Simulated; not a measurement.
# Loss of H2: GeH2(SH)2 → Ge(SH)2 + H2

Species: GeH2(SH)2, singlet; Ge(SH)2, singlet; H2 (hydrogen), singlet. This is a balance of energies; it says nothing on the path, which may need atoms to shift.

Shapes, held fixed at every level: PBE0-D4/def2-TZVP. Flexible molecules stand in one conformer, not always the lowest. Programs: an electronic-structure code. Electronic energies: no zero-point or thermal term.

```json
{"level": "HF/def2-TZVPP", "kind": "Hartree–Fock", "ΔE (kJ/mol)": "+74.1", "less CCSD(T)/def2-TZVPP": "+5.3", "core time (sum over the molecules)": "–"}
{"level": "B3LYP-D4/def2-TZVPP", "kind": "global hybrid", "ΔE (kJ/mol)": "+36.5", "less CCSD(T)/def2-TZVPP": "-32.3", "core time (sum over the molecules)": "15 s"}
{"level": "PBE0-D4/def2-TZVPP", "kind": "global hybrid", "ΔE (kJ/mol)": "+62.3", "less CCSD(T)/def2-TZVPP": "-6.5", "core time (sum over the molecules)": "11 s"}
{"level": "wB97M-V/def2-TZVPP", "kind": "range-separated hybrid", "ΔE (kJ/mol)": "+55.0", "less CCSD(T)/def2-TZVPP": "-13.8", "core time (sum over the molecules)": "39 s"}
{"level": "wB97X-V/def2-TZVPP", "kind": "range-separated hybrid", "ΔE (kJ/mol)": "+73.3", "less CCSD(T)/def2-TZVPP": "+4.5", "core time (sum over the molecules)": "28 s"}
{"level": "CCSD/def2-TZVPP", "kind": "coupled cluster or CI", "ΔE (kJ/mol)": "+73.8", "less CCSD(T)/def2-TZVPP": "+5.0", "core time (sum over the molecules)": "–"}
{"level": "CCSD(T)/def2-TZVPP", "kind": "coupled cluster or CI", "ΔE (kJ/mol)": "+68.8", "less CCSD(T)/def2-TZVPP": "0.0", "core time (sum over the molecules)": "2.2 min"}
```

The highest level, CCSD(T)/def2-TZVPP, gives ΔE = +68.8 kJ/mol; the levels span +36.5 to +74.1. The column of differences is taken from that level and isn't an error. No measured value is set beside it here. Relativity is left out for Ge. Outer-core shells of Ge are correlated, in sets that cover them unevenly. Core time is wall time times threads, on shared x86 and Arm servers, and rough.

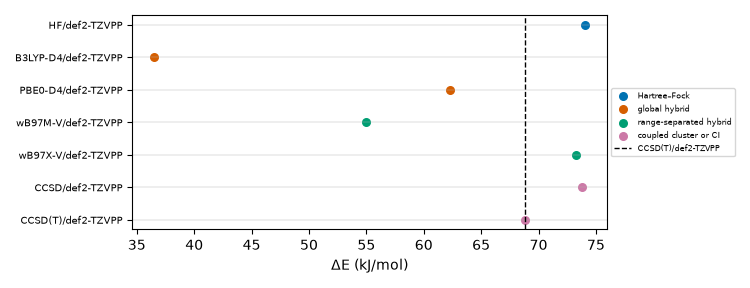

The values of the table, level by level.

Timing: 17 timed runs behind this (inputs of 2 to 7 atoms) needed 0.05 to 44 s of wall time each (median 2.5 s), on 2 to 4 threads of AMD EPYC 7R13 or Arm Neoverse V2 (where recorded), plus one NVIDIA H100 GPU for one of the runs. For example: PBE0-D4/def2-TZVPP single point (3 runs), 0.05 to 2 s each on 2 to 4 threads; PBE0-D4/def2-TZVP vibrational analysis (2 runs), 0.15 to 44 s each on 2 to 4 threads. Launch command of the longest: `dft run in.yaml --threads 4 --pin off --events-out ev --progress --plain --max-ram 10444MiB`. The times give a sense of scale, and aren't a controlled comparison. Some hosts and some GPUs were shared, and the program was a development build.
